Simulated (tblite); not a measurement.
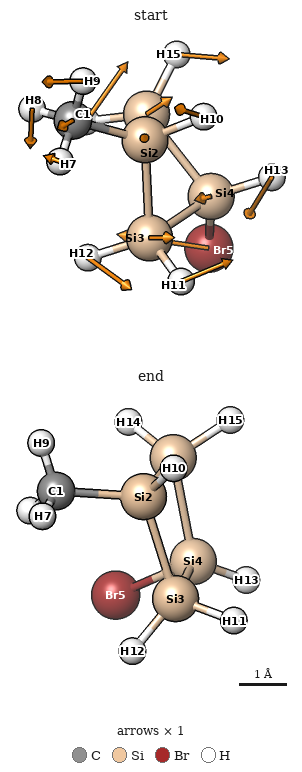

The structure of CH₉BrSi₄ before (top) and after (bottom) a relaxation, at one scale. The orange arrows give the displacements, at their true length.

Style: ball-and-stick. Shown from a free direction.

These are results of GFN2-xTB geometry optimisation, gas phase (tblite), not measurements. 

**Summarise the run.**

After 138 geometry steps the energy has fallen by 26.9 kcal/mol. The Br atom moves most after the best rigid fit: 2.05 Å. By element the largest moves are Br 2.05 Å, H 1.89 Å, Si 0.74 Å, C 0.57 Å. Some distances before and after: Si–Si 3.019 → 3.387 Å, Si–Si 2.994 → 3.301 Å, Si–Si 2.238 → 2.371 Å, C–Si 1.849 → 1.904 Å. Bond angles that change, for instance: Br–Si–H 117.5° → 97.8°, Si–Si–H 107.8° → 124.0°, H–Si–H 115.7° → 104.3°. Among other motions, torsion angles change about Si–Si by about 50°, Si–Si by about 45°, C–Si by about 35°.
